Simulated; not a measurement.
**Run report: AlBH5O2F, molecular dynamics (part 1 of 4)**

- system: AlBH5O2F
- method: RKS r2SCAN-D4/def2-SVP

It belongs to a series of runs on one base structure; here: dynamics from the highest image of the converged band. Figures and captions count atoms from 1; the log counts them from 0 in places.

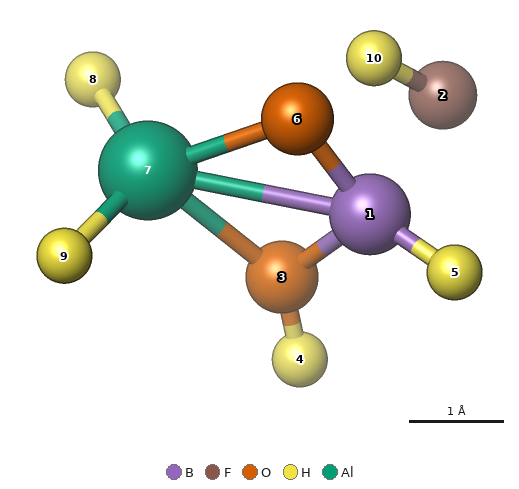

Fig. 1: The structure as given in the input (ball-and-stick view, seen on its broad side; atoms are numbered from 1 in the order of the input). Sticks mark near contacts. Bond lengths as drawn: Al–B 2.42 Å, Al–H 1.58 Å, Al–O 1.84 to 1.98 Å, B–H 1.20 Å, B–O 1.42 to 1.45 Å, F–H 1.09 Å and H–O 0.96 Å.

### Input file
```yaml
crystal:
  periodic: [false, false, false]
  atoms:
    - { symbol: B, position_ang: [-0.11156, 0.478127, 0.187186] }
    - { symbol: F, position_ang: [-0.63007, -0.932554, 1.103306] }
    - { symbol: O, position_ang: [1.332065, 0.574733, 0.310626] }
    - { symbol: H, position_ang: [1.906847, 0.344179, -0.429068] }
    - { symbol: H, position_ang: [-0.60763, 0.338864, -0.898524] }
    - { symbol: O, position_ang: [-0.594157, 1.261351, 1.265069] }
    - { symbol: Al, position_ang: [1.060887, 1.887766, 1.772721] }
    - { symbol: H, position_ang: [1.582369, 1.311297, 3.152573] }
    - { symbol: H, position_ang: [1.448345, 3.317232, 1.21222] }
    - { symbol: H, position_ang: [-0.866297, -0.000595, 1.616793] }
basis:
  gaussian: { orbitals: def2-SVP }
hamiltonian:
  xc: r2scan
  dispersion: d4
md:
  timestep: 0.5
  n_steps: 200
  ensemble: nve
  temperature: 100.0
  initial_velocities: maxwell_boltzmann
  seed: 4298
```

Machine: 4 threads of Arm Neoverse V2, 24 GiB of memory available, shared host.

Launch command:
```bash
dft run input.yaml --threads 4 --pin off --max-ram 5120MiB --backend cpu --events-out ev --progress --plain --runs-dir out
```

### What the program printed
```
Engine: dft, aarch64-unknown-linux-gnu
Functional definition: r2SCAN
  parameter k0 = 0.174
  parameter k1 = 0.065
  parameter a1 = 4.9479
  exchange = r2scan_x(k0 = k0, k1 = k1, a1 = a1)
  correlation = r2scan_c
1071 factors; their error is unknown
mean field evaluation 1: about -14150.3418 eV, gradient 6.2e1 eV
mean field evaluation 2: about -14137.5011 eV, gradient 1.0e2 eV
mean field evaluation 4: about -14156.9342 eV, gradient 6.7e0 eV
mean field evaluation 8: about -14157.0179 eV, gradient 9.1e-2 eV
mean field evaluation 16: about -14156.9737 eV, gradient 7.1e-6 eV
mean field -14156.97367560 eV, -520.2591866370 hartree, gradient 7.5e-6 eV, S^2 0.000000; 0 other end points of the search recorded, 0 dependent functions left out
the calculation of the forces begins
reference -14156.97368748 eV, -520.2591870734 hartree; 24, 24 occupied and 75, 75 virtual orbitals, 1071 factors
md step     0: t =     0.00 fs  T =   100.0 K  F+E_penalty+E_count = -14157.01641707 eV  E_kin = 0.103408 eV  conserved = -14156.91300907 eV  (28 SCF iters)
these checks for a lower state are left out or cut short: starts, cluster_reference, orbital_swaps, neighbouring_geometries, increment
1071 factors; their error is unknown
mean field -14156.97282107 eV, -520.2591552334 hartree, gradient 2.1e-5 eV, S^2 0.000000; 0 other end points of the search recorded, 0 dependent functions left out
the calculation of the forces begins
reference -14156.97283295 eV, -520.2591556700 hartree; 24, 24 occupied and 75, 75 virtual orbitals, 1071 factors
md step     1: t =     0.50 fs  T =    99.2 K  F+E_penalty+E_count = -14157.01555864 eV  E_kin = 0.102560 eV  conserved = -14156.91299880 eV  (29 SCF iters)
[... from here on the SCF iterations and repeated set-up lines of each step are left out, up to the last step ...]
md step     2: t =     1.00 fs  T =    96.8 K  F+E_penalty+E_count = -14157.01312078 eV  E_kin = 0.100148 eV  conserved = -14156.91297322 eV  (30 SCF iters)
md step     3: t =     1.50 fs  T =    93.4 K  F+E_penalty+E_count = -14157.00950080 eV  E_kin = 0.096560 eV  conserved = -14156.91294111 eV  (32 SCF iters)
md step     4: t =     2.00 fs  T =    89.2 K  F+E_penalty+E_count = -14157.00519908 eV  E_kin = 0.092287 eV  conserved = -14156.91291207 eV  (32 SCF iters)
md step     5: t =     2.50 fs  T =    84.9 K  F+E_penalty+E_count = -14157.00066792 eV  E_kin = 0.087775 eV  conserved = -14156.91289302 eV  (32 SCF iters)
md step     6: t =     3.00 fs  T =    80.6 K  F+E_penalty+E_count = -14156.99620530 eV  E_kin = 0.083320 eV  conserved = -14156.91288531 eV  (31 SCF iters)
md step     7: t =     3.50 fs  T =    76.4 K  F+E_penalty+E_count = -14156.99193271 eV  E_kin = 0.079048 eV  conserved = -14156.91288490 eV  (30 SCF iters)
md step     8: t =     4.00 fs  T =    72.5 K  F+E_penalty+E_count = -14156.98785877 eV  E_kin = 0.074974 eV  conserved = -14156.91288428 eV  (31 SCF iters)
md step     9: t =     4.50 fs  T =    68.8 K  F+E_penalty+E_count = -14156.98399668 eV  E_kin = 0.071121 eV  conserved = -14156.91287608 eV  (31 SCF iters)
md step    10: t =     5.00 fs  T =    65.4 K  F+E_penalty+E_count = -14156.98047745 eV  E_kin = 0.067620 eV  conserved = -14156.91285723 eV  (31 SCF iters)
md step    11: t =     5.50 fs  T =    62.6 K  F+E_penalty+E_count = -14156.97759613 eV  E_kin = 0.064765 eV  conserved = -14156.91283103 eV  (31 SCF iters)
md step    12: t =     6.00 fs  T =    60.9 K  F+E_penalty+E_count = -14156.97575819 eV  E_kin = 0.062952 eV  conserved = -14156.91280591 eV  (32 SCF iters)
md step    13: t =     6.50 fs  T =    60.5 K  F+E_penalty+E_count = -14156.97535000 eV  E_kin = 0.062559 eV  conserved = -14156.91279149 eV  (31 SCF iters)
md step    14: t =     7.00 fs  T =    61.7 K  F+E_penalty+E_count = -14156.97660469 eV  E_kin = 0.063815 eV  conserved = -14156.91278937 eV  (31 SCF iters)
md step    15: t =     7.50 fs  T =    64.6 K  F+E_penalty+E_count = -14156.97956285 eV  E_kin = 0.066768 eV  conserved = -14156.91279495 eV  (31 SCF iters)
md step    16: t =     8.00 fs  T =    69.0 K  F+E_penalty+E_count = -14156.98415122 eV  E_kin = 0.071354 eV  conserved = -14156.91279718 eV  (31 SCF iters)
md step    17: t =     8.50 fs  T =    75.0 K  F+E_penalty+E_count = -14156.99035126 eV  E_kin = 0.077565 eV  conserved = -14156.91278593 eV  (30 SCF iters)
md step    18: t =     9.00 fs  T =    82.8 K  F+E_penalty+E_count = -14156.99835920 eV  E_kin = 0.085602 eV  conserved = -14156.91275702 eV  (29 SCF iters)
md step    19: t =     9.50 fs  T =    92.8 K  F+E_penalty+E_count = -14157.00865492 eV  E_kin = 0.095940 eV  conserved = -14156.91271454 eV  (29 SCF iters)
md step    20: t =    10.00 fs  T =   105.7 K  F+E_penalty+E_count = -14157.02194539 eV  E_kin = 0.109276 eV  conserved = -14156.91266919 eV  (30 SCF iters)
md step    21: t =    10.50 fs  T =   122.2 K  F+E_penalty+E_count = -14157.03900646 eV  E_kin = 0.126372 eV  conserved = -14156.91263456 eV  (30 SCF iters)
md step    22: t =    11.00 fs  T =   143.0 K  F+E_penalty+E_count = -14157.06047937 eV  E_kin = 0.147855 eV  conserved = -14156.91262405 eV  (30 SCF iters)
md step    23: t =    11.50 fs  T =   168.3 K  F+E_penalty+E_count = -14157.08667814 eV  E_kin = 0.174030 eV  conserved = -14156.91264798 eV  (30 SCF iters)
md step    24: t =    12.00 fs  T =   198.0 K  F+E_penalty+E_count = -14157.11745124 eV  E_kin = 0.204739 eV  conserved = -14156.91271200 eV  (30 SCF iters)
md step    25: t =    12.50 fs  T =   231.4 K  F+E_penalty+E_count = -14157.15212366 eV  E_kin = 0.239309 eV  conserved = -14156.91281481 eV  (30 SCF iters)
md step    26: t =    13.00 fs  T =   267.5 K  F+E_penalty+E_count = -14157.18955202 eV  E_kin = 0.276610 eV  conserved = -14156.91294223 eV  (30 SCF iters)
md step    27: t =    13.50 fs  T =   304.9 K  F+E_penalty+E_count = -14157.22836535 eV  E_kin = 0.315306 eV  conserved = -14156.91305980 eV  (30 SCF iters)
md step    28: t =    14.00 fs  T =   342.7 K  F+E_penalty+E_count = -14157.26748656 eV  E_kin = 0.354377 eV  conserved = -14156.91310972 eV  (30 SCF iters)
md step    29: t =    14.50 fs  T =   380.9 K  F+E_penalty+E_count = -14157.30691061 eV  E_kin = 0.393872 eV  conserved = -14156.91303901 eV  (29 SCF iters)
md step    30: t =    15.00 fs  T =   421.2 K  F+E_penalty+E_count = -14157.34836844 eV  E_kin = 0.435525 eV  conserved = -14156.91284341 eV  (30 SCF iters)
md step    31: t =    15.50 fs  T =   466.7 K  F+E_penalty+E_count = -14157.39518504 eV  E_kin = 0.482556 eV  conserved = -14156.91262868 eV  (30 SCF iters)
md step    32: t =    16.00 fs  T =   520.3 K  F+E_penalty+E_count = -14157.45063888 eV  E_kin = 0.538060 eV  conserved = -14156.91257905 eV  (29 SCF iters)
md step    33: t =    16.50 fs  T =   582.6 K  F+E_penalty+E_count = -14157.51531765 eV  E_kin = 0.602490 eV  conserved = -14156.91282731 eV  (29 SCF iters)
md step    34: t =    17.00 fs  T =   650.0 K  F+E_penalty+E_count = -14157.58541249 eV  E_kin = 0.672108 eV  conserved = -14156.91330444 eV  (29 SCF iters)
md step    35: t =    17.50 fs  T =   715.7 K  F+E_penalty+E_count = -14157.65389845 eV  E_kin = 0.740134 eV  conserved = -14156.91376481 eV  (28 SCF iters, 3 dispersion substeps)
md step    36: t =    18.00 fs  T =   773.8 K  F+E_penalty+E_count = -14157.71413311 eV  E_kin = 0.800147 eV  conserved = -14156.91398610 eV  (28 SCF iters, 3 dispersion substeps)
md step    37: t =    18.50 fs  T =   821.3 K  F+E_penalty+E_count = -14157.76319084 eV  E_kin = 0.849299 eV  conserved = -14156.91389174 eV  (28 SCF iters, 3 dispersion substeps)
md step    38: t =    19.00 fs  T =   860.1 K  F+E_penalty+E_count = -14157.80297115 eV  E_kin = 0.889396 eV  conserved = -14156.91357542 eV  (26 SCF iters, 3 dispersion substeps)
md step    39: t =    19.50 fs  T =   895.1 K  F+E_penalty+E_count = -14157.83884738 eV  E_kin = 0.925649 eV  conserved = -14156.91319819 eV  (29 SCF iters, 3 dispersion substeps)
md step    40: t =    20.00 fs  T =   932.5 K  F+E_penalty+E_count = -14157.87716958 eV  E_kin = 0.964255 eV  conserved = -14156.91291492 eV  (29 SCF iters, 3 dispersion substeps)
md step    41: t =    20.50 fs  T =   976.8 K  F+E_penalty+E_count = -14157.92287961 eV  E_kin = 1.010064 eV  conserved = -14156.91281563 eV  (28 SCF iters, 3 dispersion substeps)
md step    42: t =    21.00 fs  T =  1029.9 K  F+E_penalty+E_count = -14157.97791849 eV  E_kin = 1.064960 eV  conserved = -14156.91295892 eV  (28 SCF iters, 3 dispersion substeps)
md step    43: t =    21.50 fs  T =  1089.9 K  F+E_penalty+E_count = -14158.04041354 eV  E_kin = 1.127081 eV  conserved = -14156.91333284 eV  (28 SCF iters, 3 dispersion substeps)
md step    44: t =    22.00 fs  T =  1151.5 K  F+E_penalty+E_count = -14158.10469069 eV  E_kin = 1.190790 eV  conserved = -14156.91390050 eV  (28 SCF iters, 3 dispersion substeps)
md step    45: t =    22.50 fs  T =  1206.5 K  F+E_penalty+E_count = -14158.16209748 eV  E_kin = 1.247570 eV  conserved = -14156.91452721 eV  (29 SCF iters, 3 dispersion substeps)
md step    46: t =    23.00 fs  T =  1245.6 K  F+E_penalty+E_count = -14158.20306644 eV  E_kin = 1.288045 eV  conserved = -14156.91502112 eV  (28 SCF iters, 3 dispersion substeps)
md step    47: t =    23.50 fs  T =  1262.0 K  F+E_penalty+E_count = -14158.22018428 eV  E_kin = 1.305020 eV  conserved = -14156.91516396 eV  (28 SCF iters, 3 dispersion substeps)
md step    48: t =    24.00 fs  T =  1254.0 K  F+E_penalty+E_count = -14158.21157275 eV  E_kin = 1.296738 eV  conserved = -14156.91483445 eV  (28 SCF iters, 3 dispersion substeps)
md step    49: t =    24.50 fs  T =  1226.3 K  F+E_penalty+E_count = -14158.18234818 eV  E_kin = 1.268101 eV  conserved = -14156.91424687 eV  (29 SCF iters, 3 dispersion substeps)
md step    50: t =    25.00 fs  T =  1187.2 K  F+E_penalty+E_count = -14158.14149211 eV  E_kin = 1.227631 eV  conserved = -14156.91386095 eV  (29 SCF iters, 3 dispersion substeps)
md step    51: t =    25.50 fs  T =  1142.4 K  F+E_penalty+E_count = -14158.09530483 eV  E_kin = 1.181334 eV  conserved = -14156.91397108 eV  (29 SCF iters, 3 dispersion substeps)
md step    52: t =    26.00 fs  T =  1091.4 K  F+E_penalty+E_count = -14158.04304357 eV  E_kin = 1.128614 eV  conserved = -14156.91442969 eV  (29 SCF iters, 3 dispersion substeps)
md step    53: t =    26.50 fs  T =  1029.3 K  F+E_penalty+E_count = -14157.97909826 eV  E_kin = 1.064346 eV  conserved = -14156.91475209 eV  (29 SCF iters, 3 dispersion substeps)
md step    54: t =    27.00 fs  T =   952.8 K  F+E_penalty+E_count = -14157.89987083 eV  E_kin = 0.985306 eV  conserved = -14156.91456455 eV  (28 SCF iters, 3 dispersion substeps)
md step    55: t =    27.50 fs  T =   865.8 K  F+E_penalty+E_count = -14157.80913350 eV  E_kin = 0.895258 eV  conserved = -14156.91387540 eV  (30 SCF iters, 3 dispersion substeps)
md step    56: t =    28.00 fs  T =   778.6 K  F+E_penalty+E_count = -14157.71812024 eV  E_kin = 0.805179 eV  conserved = -14156.91294093 eV  (29 SCF iters, 3 dispersion substeps)
md step    57: t =    28.50 fs  T =   705.7 K  F+E_penalty+E_count = -14157.64177279 eV  E_kin = 0.729710 eV  conserved = -14156.91206297 eV  (28 SCF iters, 3 dispersion substeps)
md step    58: t =    29.00 fs  T =   660.1 K  F+E_penalty+E_count = -14157.59408890 eV  E_kin = 0.682610 eV  conserved = -14156.91147886 eV  (29 SCF iters, 3 dispersion substeps)
md step    59: t =    29.50 fs  T =   650.9 K  F+E_penalty+E_count = -14157.58437233 eV  E_kin = 0.673046 eV  conserved = -14156.91132600 eV  (29 SCF iters, 3 dispersion substeps)
md step    60: t =    30.00 fs  T =   680.2 K  F+E_penalty+E_count = -14157.61503368 eV  E_kin = 0.703393 eV  conserved = -14156.91164028 eV  (28 SCF iters, 3 dispersion substeps)
md step    61: t =    30.50 fs  T =   743.3 K  F+E_penalty+E_count = -14157.68102260 eV  E_kin = 0.768662 eV  conserved = -14156.91236049 eV  (29 SCF iters, 3 dispersion substeps)
md step    62: t =    31.00 fs  T =   829.3 K  F+E_penalty+E_count = -14157.77085143 eV  E_kin = 0.857527 eV  conserved = -14156.91332414 eV  (28 SCF iters, 3 dispersion substeps)
md step    63: t =    31.50 fs  T =   923.5 K  F+E_penalty+E_count = -14157.86923754 eV  E_kin = 0.954967 eV  conserved = -14156.91427104 eV  (28 SCF iters, 3 dispersion substeps)
md step    64: t =    32.00 fs  T =  1011.9 K  F+E_penalty+E_count = -14157.96124778 eV  E_kin = 1.046364 eV  conserved = -14156.91488369 eV  (29 SCF iters, 3 dispersion substeps)
md step    65: t =    32.50 fs  T =  1085.3 K  F+E_penalty+E_count = -14158.03717219 eV  E_kin = 1.122249 eV  conserved = -14156.91492342 eV  (28 SCF iters, 3 dispersion substeps)
md step    66: t =    33.00 fs  T =  1142.5 K  F+E_penalty+E_count = -14158.09592841 eV  E_kin = 1.181468 eV  conserved = -14156.91445996 eV  (28 SCF iters, 3 dispersion substeps)
md step    67: t =    33.50 fs  T =  1189.2 K  F+E_penalty+E_count = -14158.14367969 eV  E_kin = 1.229704 eV  conserved = -14156.91397532 eV  (28 SCF iters, 3 dispersion substeps)
md step    68: t =    34.00 fs  T =  1230.9 K  F+E_penalty+E_count = -14158.18679149 eV  E_kin = 1.272811 eV  conserved = -14156.91398046 eV  (30 SCF iters, 3 dispersion substeps)
md step    69: t =    34.50 fs  T =  1266.8 K  F+E_penalty+E_count = -14158.22451594 eV  E_kin = 1.310012 eV  conserved = -14156.91450394 eV  (30 SCF iters, 3 dispersion substeps)
md step    70: t =    35.00 fs  T =  1289.4 K  F+E_penalty+E_count = -14158.24845839 eV  E_kin = 1.333352 eV  conserved = -14156.91510669 eV  (29 SCF iters, 3 dispersion substeps)
md step    71: t =    35.50 fs  T =  1289.8 K  F+E_penalty+E_count = -14158.24906394 eV  E_kin = 1.333757 eV  conserved = -14156.91530690 eV  (28 SCF iters, 3 dispersion substeps)
md step    72: t =    36.00 fs  T =  1264.7 K  F+E_penalty+E_count = -14158.22274237 eV  E_kin = 1.307771 eV  conserved = -14156.91497091 eV  (28 SCF iters, 3 dispersion substeps)
md step    73: t =    36.50 fs  T =  1218.2 K  F+E_penalty+E_count = -14158.17399822 eV  E_kin = 1.259688 eV  conserved = -14156.91431045 eV  (29 SCF iters, 3 dispersion substeps)
md step    74: t =    37.00 fs  T =  1159.5 K  F+E_penalty+E_count = -14158.11265479 eV  E_kin = 1.199061 eV  conserved = -14156.91359394 eV  (30 SCF iters, 3 dispersion substeps)
md step    75: t =    37.50 fs  T =  1099.2 K  F+E_penalty+E_count = -14158.04967391 eV  E_kin = 1.136647 eV  conserved = -14156.91302727 eV  (28 SCF iters, 3 dispersion substeps)
md step    76: t =    38.00 fs  T =  1045.5 K  F+E_penalty+E_count = -14157.99381492 eV  E_kin = 1.081092 eV  conserved = -14156.91272245 eV  (29 SCF iters, 3 dispersion substeps)
md step    77: t =    38.50 fs  T =  1002.9 K  F+E_penalty+E_count = -14157.94974829 eV  E_kin = 1.037036 eV  conserved = -14156.91271195 eV  (27 SCF iters, 3 dispersion substeps)
md step    78: t =    39.00 fs  T =   971.4 K  F+E_penalty+E_count = -14157.91744267 eV  E_kin = 1.004469 eV  conserved = -14156.91297398 eV  (29 SCF iters, 3 dispersion substeps)
md step    79: t =    39.50 fs  T =   946.9 K  F+E_penalty+E_count = -14157.89255871 eV  E_kin = 0.979137 eV  conserved = -14156.91342128 eV  (29 SCF iters, 3 dispersion substeps)
md step    80: t =    40.00 fs  T =   922.6 K  F+E_penalty+E_count = -14157.86793695 eV  E_kin = 0.954057 eV  conserved = -14156.91388028 eV  (29 SCF iters, 3 dispersion substeps)
md step    81: t =    40.50 fs  T =   891.9 K  F+E_penalty+E_count = -14157.83642567 eV  E_kin = 0.922324 eV  conserved = -14156.91410119 eV  (29 SCF iters, 3 dispersion substeps)
md step    82: t =    41.00 fs  T =   851.9 K  F+E_penalty+E_count = -14157.79474883 eV  E_kin = 0.880885 eV  conserved = -14156.91386426 eV  (29 SCF iters, 3 dispersion substeps)
md step    83: t =    41.50 fs  T =   806.0 K  F+E_penalty+E_count = -14157.74665070 eV  E_kin = 0.833452 eV  conserved = -14156.91319869 eV  (28 SCF iters, 3 dispersion substeps)
md step    84: t =    42.00 fs  T =   763.6 K  F+E_penalty+E_count = -14157.70216020 eV  E_kin = 0.789648 eV  conserved = -14156.91251250 eV  (28 SCF iters, 3 dispersion substeps)
md step    85: t =    42.50 fs  T =   734.1 K  F+E_penalty+E_count = -14157.67141652 eV  E_kin = 0.759077 eV  conserved = -14156.91233949 eV  (29 SCF iters, 3 dispersion substeps)
md step    86: t =    43.00 fs  T =   719.6 K  F+E_penalty+E_count = -14157.65696105 eV  E_kin = 0.744142 eV  conserved = -14156.91281879 eV  (28 SCF iters, 3 dispersion substeps)
md step    87: t =    43.50 fs  T =   713.9 K  F+E_penalty+E_count = -14157.65174512 eV  E_kin = 0.738200 eV  conserved = -14156.91354487 eV  (29 SCF iters, 3 dispersion substeps)
md step    88: t =    44.00 fs  T =   706.8 K  F+E_penalty+E_count = -14157.64490454 eV  E_kin = 0.730908 eV  conserved = -14156.91399649 eV  (28 SCF iters, 3 dispersion substeps)
md step    89: t =    44.50 fs  T =   691.9 K  F+E_penalty+E_count = -14157.62942445 eV  E_kin = 0.715454 eV  conserved = -14156.91397044 eV  (29 SCF iters, 3 dispersion substeps)
md step    90: t =    45.00 fs  T =   669.0 K  F+E_penalty+E_count = -14157.60543353 eV  E_kin = 0.691833 eV  conserved = -14156.91360055 eV  (28 SCF iters, 3 dispersion substeps)
md step    91: t =    45.50 fs  T =   643.4 K  F+E_penalty+E_count = -14157.57847637 eV  E_kin = 0.665339 eV  conserved = -14156.91313726 eV  (28 SCF iters, 3 dispersion substeps)
md step    92: t =    46.00 fs  T =   621.8 K  F+E_penalty+E_count = -14157.55576876 eV  E_kin = 0.642989 eV  conserved = -14156.91277963 eV  (29 SCF iters, 3 dispersion substeps)
md step    93: t =    46.50 fs  T =   609.6 K  F+E_penalty+E_count = -14157.54301910 eV  E_kin = 0.630388 eV  conserved = -14156.91263095 eV  (29 SCF iters, 3 dispersion substeps)
md step    94: t =    47.00 fs  T =   609.2 K  F+E_penalty+E_count = -14157.54265647 eV  E_kin = 0.629934 eV  conserved = -14156.91272198 eV  (29 SCF iters, 3 dispersion substeps)
md step    95: t =    47.50 fs  T =   619.1 K  F+E_penalty+E_count = -14157.55326739 eV  E_kin = 0.640235 eV  conserved = -14156.91303224 eV  (29 SCF iters, 3 dispersion substeps)
md step    96: t =    48.00 fs  T =   634.8 K  F+E_penalty+E_count = -14157.56995237 eV  E_kin = 0.656466 eV  conserved = -14156.91348673 eV  (27 SCF iters, 3 dispersion substeps)
md step    97: t =    48.50 fs  T =   649.6 K  F+E_penalty+E_count = -14157.58563891 eV  E_kin = 0.671707 eV  conserved = -14156.91393231 eV  (29 SCF iters, 3 dispersion substeps)
md step    98: t =    49.00 fs  T =   657.1 K  F+E_penalty+E_count = -14157.59362053 eV  E_kin = 0.679482 eV  conserved = -14156.91413880 eV  (29 SCF iters, 3 dispersion substeps)
md step    99: t =    49.50 fs  T =   654.9 K  F+E_penalty+E_count = -14157.59115143 eV  E_kin = 0.677260 eV  conserved = -14156.91389152 eV  (29 SCF iters, 3 dispersion substeps)
md step   100: t =    50.00 fs  T =   647.2 K  F+E_penalty+E_count = -14157.58249987 eV  E_kin = 0.669291 eV  conserved = -14156.91320838 eV  (28 SCF iters, 3 dispersion substeps)
md step   101: t =    50.50 fs  T =   643.9 K  F+E_penalty+E_count = -14157.57830818 eV  E_kin = 0.665815 eV  conserved = -14156.91249310 eV  (28 SCF iters, 3 dispersion substeps)
md step   102: t =    51.00 fs  T =   654.8 K  F+E_penalty+E_count = -14157.58937660 eV  E_kin = 0.677066 eV  conserved = -14156.91231090 eV  (28 SCF iters, 3 dispersion substeps)
```

Time and hardware: the r2SCAN-D4/def2-SVP dynamics run behind this (10 atoms in its input) took 4.6 min on 4 threads of Arm Neoverse V2. The machine was shared, and the program was a development build.
